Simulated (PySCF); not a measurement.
**C5H3F4S (charge −1): excited-state calculation**

- system: C5H3F4S, charge −1
- method: TDA mPW1PW91/SBKJC-VDZ, vertical, gas phase, core orbitals frozen in the response (PySCF 2.14.0)

Some settings of this run were made unusual or wrong on purpose. The geometry comes from this level: GFN2-xTB.

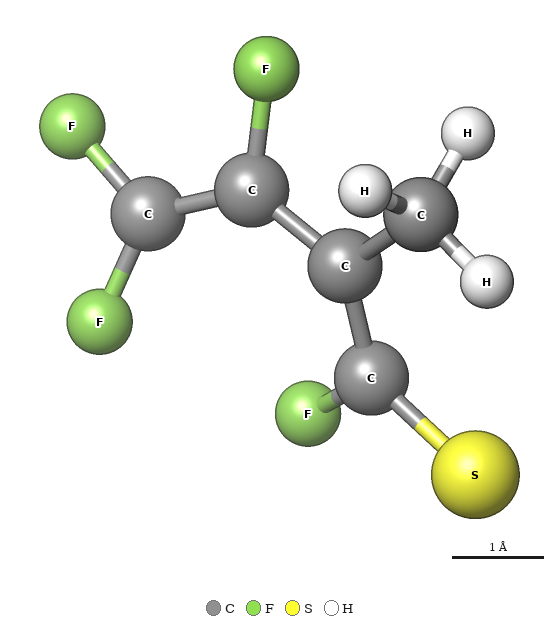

Fig. 1: The structure as given in the input (ball-and-stick view, seen at a tilt). Bond lengths as drawn: C–C 1.35 to 1.51 Å, C–F 1.34 to 1.38 Å, C–H 1.09 Å and C–S 1.67 Å.

## Input
```
{"job": {"kind": "uv", "xc": "mPW1PW91", "basis": "SBKJC-VDZ", "nstates": 1, "ntriplets": 2, "tda": true, "scf": {"guess": "1e", "aux": "cc-pvdz-ri", "max_cycle": 88}}, "charge": -1, "multiplicity": 1}
C      1.163244    -0.800863     1.060807
C      0.312534     0.115402     0.221583
C     -0.909624    -0.430015    -0.268668
F     -1.369962    -1.530683     0.418416
C     -1.691199    -0.108324    -1.315141
F     -2.863095    -0.735853    -1.584743
F     -1.453775     0.798218    -2.270659
C      0.712649     1.412614     0.019233
F     -0.178392     2.236130    -0.622373
S      2.139470     2.123368     0.508477
H      1.440164    -1.697367     0.503841
H      2.065042    -0.269689     1.352087
H      0.628556    -1.112451     1.959412
```

The first line tells a small driver script what to run in PySCF; the rest is the geometry in Å.

Launched with:
```bash
OMP_NUM_THREADS=1 python <driver script> task.json out
```

## Output
```
final grid: 130320 points
cycle   1  E = 81.5168080569  dE =  1.554e+02  |g| = 9.533e+00  |ddm| = 1.424e+03
cycle   2  E = 10.2637357181  dE = -7.125e+01  |g| = 9.716e+00  |ddm| = 1.408e+03
cycle   3  E = -98.6097972976  dE = -1.089e+02  |g| = 6.585e+00  |ddm| = 2.905e+02
cycle   4  E = -107.8919978987  dE = -9.282e+00  |g| = 7.439e+00  |ddm| = 9.431e+01
cycle   5  E = -135.3633605824  dE = -2.747e+01  |g| = 2.239e+00  |ddm| = 9.068e+01
cycle   6  E = -125.2286179597  dE =  1.013e+01  |g| = 4.965e+00  |ddm| = 3.275e+01
cycle   7  E = -136.6286519550  dE = -1.140e+01  |g| = 8.880e-01  |ddm| = 3.298e+01
cycle   8  E = -136.7562758289  dE = -1.276e-01  |g| = 5.447e-01  |ddm| = 3.989e+00
cycle   9  E = -136.8367330389  dE = -8.046e-02  |g| = 1.259e-01  |ddm| = 2.045e+00
cycle  10  E = -136.8396086530  dE = -2.876e-03  |g| = 5.765e-02  |ddm| = 3.427e-01
cycle  11  E = -136.8408585022  dE = -1.250e-03  |g| = 1.516e-02  |ddm| = 2.123e-01
cycle  12  E = -136.8409002890  dE = -4.179e-05  |g| = 8.787e-03  |ddm| = 7.141e-02
cycle  13  E = -136.8409175068  dE = -1.722e-05  |g| = 2.877e-03  |ddm| = 2.302e-02
cycle  14  E = -136.8409198200  dE = -2.313e-06  |g| = 9.063e-04  |ddm| = 1.090e-02
cycle  15  E = -136.8409200217  dE = -2.017e-07  |g| = 2.223e-04  |ddm| = 3.614e-03
cycle  16  E = -136.8409200376  dE = -1.589e-08  |g| = 4.670e-05  |ddm| = 1.071e-03
cycle  17  E = -136.8409200382  dE = -5.988e-10  |g| = 2.268e-05  |ddm| = 1.656e-04
converged SCF energy = -136.8409200382

Static polarisability (au): isotropic 80.523, principal 35.043 69.378 137.148

Singlet excitations
state   eV       nm        f      main configurations
  1   4.0165    308.7   0.00070   H-1->L 0.98

Triplet excitations (Tamm-Dancoff, eV): 2.5484 3.8182
```

## Outcome

```tsv
quantity	value
outcome	converged
total energy	−136.840920 hartree
HOMO	−1.04 eV
LUMO	3.55 eV
mean polarisability	80.52 a.u.
lowest singlet excitation	4.02 eV
hardware	1 CPU thread, shared host
wall time	13 s
peak memory	0.56 GiB
```

## Diagnosis

Some settings of this run were drawn to be unusual or wrong. It converged; results that depend on the unusual settings are not reference values. The basis has no diffuse functions, and an anion's excited states can lie above the energy that detaches an electron; such roots aren't bound states.

Hardware: one thread of Intel Xeon Platinum 8488C. The machine was shared with other jobs.
